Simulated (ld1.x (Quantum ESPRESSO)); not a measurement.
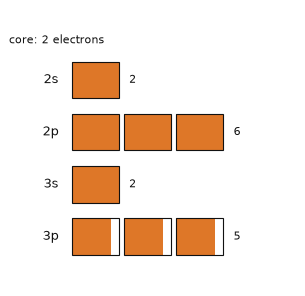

Fig. 1: The valence shells of the reference configuration: a box for each of the 2l + 1 orbitals, shaded by the share of the shell that is filled, with the electron count at the right.

## Pseudopotential generation, with input and output: Cl

- system: chlorine (Cl, Z = 17), core [He], reference valence 2s2 2p6 3s2 3p5, valence charge 15.
- method: ultrasoft potential, PBEsol, non-relativistic, made with ld1.x (Quantum ESPRESSO) 7.5

### Input file
```
 &input
   title='Cl', zed=17., rel=0, dft='PBESOL', iswitch=3,
   config='[Ne] 3s2 3p5',
   nld=2, rlderiv=0.75, eminld=-20.0, emaxld=5.0, deld=0.04
 /
 &inputp
   pseudotype=3, tm=.true., lloc=-2, rcloc=0.65,
   nlcc=.true., rcore=0.40,
   which_augfun='PSQ', rmatch_augfun=0.60,
   file_pseudopw='Cl.UPF', file_wfcaegen='ae.wfc', file_wfcncgen='nc.wfc', file_beta='beta', file_chi='chi', file_wfcusgen='us.wfc'
 /
4
2S  1  0   2.00   0.00  0.60  0.65  0.0
3S  2  0   2.00   0.00  0.60  0.65  0.0
2P  2  1   6.00   0.00  0.64  0.68  0.0
3P  3  1   5.00   0.00  0.64  0.68  0.0
 &test
   configts(1)='2s2 2p6 3s2 3p5'
 /
```

Command:
```bash
ld1.x < Cl.in > Cl.out
```

### Log
```
     Program LD1 v.7.5
     --------------------------- All-electron run ----------------------------

     Cl

     atomic number is 17.00
     dft =PBESOL   lsd =0 sic =0 latt =0  beta=0.20 tr2=1.0E-14
     Exchange-correlation= PBESOL
                           (   1   4  10   8   0   0   0)
     mesh =1157 r(mesh) = 101.16842 a.u. xmin = -7.00 dx = 0.01250
     1 Ry =  13.60569312 eV

     n l     nl                  e(Ry)          e(Ha)          e(eV)
     1 0     1S 1( 2.00)      -201.0951      -100.5475     -2736.0376
     2 0     2S 1( 2.00)       -18.4097        -9.2048      -250.4765
     2 1     2P 1( 6.00)       -14.0648        -7.0324      -191.3612
     3 0     3S 1( 2.00)        -1.5034        -0.7517       -20.4549
     3 1     3P 1( 5.00)        -0.6303        -0.3152        -8.5758

     final scf error:  9.5E-15 reached in  24 iterations

     Etot =    -918.551818 Ry,    -459.275909 Ha,  -12497.534150 eV

     Ekin =     917.270711 Ry,     458.635356 Ha,   12480.103808 eV
     Encl =   -2186.972013 Ry,   -1093.486006 Ha,  -29755.270071 eV
     Eh   =     405.666345 Ry,     202.833172 Ha,    5519.371796 eV
     Exc  =     -54.516861 Ry,     -27.258431 Ha,    -741.739684 eV

     normalization and overlap integrals

     s(1S/1S) =  1.000000  <r> =   0.0915  <r2> =    0.0113  r(max) =   0.0603
     s(2S/2S) =  1.000000  <r> =   0.4470  <r2> =    0.2373  r(max) =   0.3649
     s(2P/2P) =  1.000000  <r> =   0.4079  <r2> =    0.2073  r(max) =   0.3025
     s(3S/3S) =  1.000000  <r> =   1.5431  <r2> =    2.7732  r(max) =   1.2895
     s(3P/3P) =  1.000000  <r> =   1.8434  <r2> =    4.0983  r(max) =   1.4252

     ------------------------ End of All-electron run ------------------------

     --------------------- Generating US pseudopotential ---------------------

      Generating local potential from pseudized AE potential:
      Matching radius rcloc =   0.6500
      Enforcing V''(0)=0 (lloc=-2)

      Local pseudo, rcloc= 0.648 Estimated cut-off energy=    70.72 Ry

      Computing core charge for nlcc:

       r > 0.40 : true rho core
       r < 0.40 : rho core = a sin(br)/r    a=   0.13  b=   7.14

      Integrated core pseudo-charge :   0.01
      Wfc-us  2S rcutus= 0.648  Estimated cut-off energy=   121.69 Ry
      Wfc-us  3S rcutus= 0.648  Estimated cut-off energy=   238.66 Ry
      Wfc-us  2P rcutus= 0.682  Estimated cut-off energy=   177.14 Ry
      Wfc-us  3P rcutus= 0.682  Estimated cut-off energy=   338.37 Ry

     Q pseudized with Bessel functions
     Expected ecutrho=    1360.3618 due to l1=  1   l2=  1

 %%%%%%%%%%%%%%%%%%%%%%%%%%%%%%%%%%%%%%%%%%%%%%%%%%%%%%%%%%%%%%%%%%%%%%%%%%%%%%
     Error in routine chargeps (1):
     negative rho
 %%%%%%%%%%%%%%%%%%%%%%%%%%%%%%%%%%%%%%%%%%%%%%%%%%%%%%%%%%%%%%%%%%%%%%%%%%%%%%

     stopping ...
```

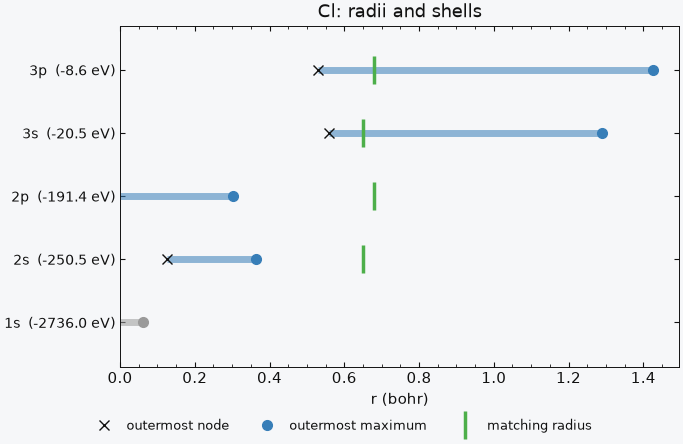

Fig. 2: Outer shells of the all-electron reference atom: each bar runs from the outermost node (or the nucleus) to the outermost maximum of u(r); the tick is the radius chosen for the pseudo-wave. Shells without a tick have no pseudo-wave of their own. Levels, nodes and maxima are from ld1.x, non-relativistic.

- Radii against the shells: 2s: 0.65 bohr, outside the maximum; 2p: 0.68 bohr, outside the maximum; 3s: 0.65 bohr, between node and maximum; 3p: 0.68 bohr, between node and maximum.

### What the run reported

```tsv
quantity	value
outcome	ended with an error
hardware	1 CPU thread, shared host
```

### Diagnosis

The generator stopped with the message “chargeps: negative rho”. In words: the spherical valence density built from the smooth waves and the augmentation charge turned negative at some radius.

Cost: the calculation behind this lasted 0.1 s of wall time on one thread (processor not recorded).
